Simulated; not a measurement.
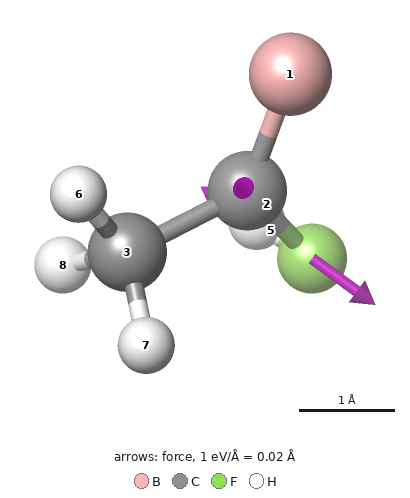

Starting geometry of C2H4BF with the computed forces as purple arrows. The picture is a ball-and-stick view, seen from a free direction.



Level of theory: RKS PBE-D4/def2-SVP.

Input
```yaml
crystal:
  periodic: [false, false, false]
  atoms:
    - {symbol: B, position_ang: [-1.357480, 0.764674, -0.387954]}
    - {symbol: C, position_ang: [-0.189265, 0.021703, -0.583186]}
    - {symbol: C, position_ang: [0.733967, -0.364606, 0.514122]}
    - {symbol: F, position_ang: [0.208484, -0.416515, -1.804177]}
    - {symbol: H, position_ang: [-0.085114, -0.776320, -1.273050]}
    - {symbol: H, position_ang: [0.373700, 0.009017, 1.476350]}
    - {symbol: H, position_ang: [1.732931, 0.049833, 0.343169]}
    - {symbol: H, position_ang: [0.817061, -1.454142, 0.584254]}
basis:
  gaussian: {orbitals: def2-SVP}
hamiltonian: {xc: pbe, dispersion: d4}
relax: {f_tol: 0.03, max_steps: 250}
```

Command:
```bash
dft run in.yaml --threads 2 --pin off --events-out ev --progress --plain --max-ram 4352MiB
```

> What follows when this structure is relaxed?

It isn't relaxed: the largest force vector, on F4, is 41.45 eV/Å. The final displacements follow the starting forces only in part (cosine between the two patterns 0.43). After 16 geometry steps the energy has fallen by 236.6 kcal/mol. Largest force component: 33 eV/Å at the start, 0.027 eV/Å at the end. The largest move after the best rigid fit is that of H5, 1.12 Å. Largest moves by element: H 1.12 Å, B 0.73 Å, F 0.31 Å, C 0.29 Å. Among the contacts that change: F4–H5 0.706 → 2.065 Å, B1–C2 1.398 → 1.593 Å, C2–F4 1.357 → 1.423 Å, C2–H5 1.060 → 1.117 Å. Bonds break: F4–H5 (0.71 → 2.06 Å). Bond angles that change, for instance: F4–C2–H5 31.0° → 108.2°, B1–C2–F4 122.8° → 96.8°, B1–C2–H5 125.0° → 112.6°.

The run behind this (8 atoms in its input) took 20 s of wall time on 2 threads of Arm Neoverse V1. The host was shared, and the program was a development build.
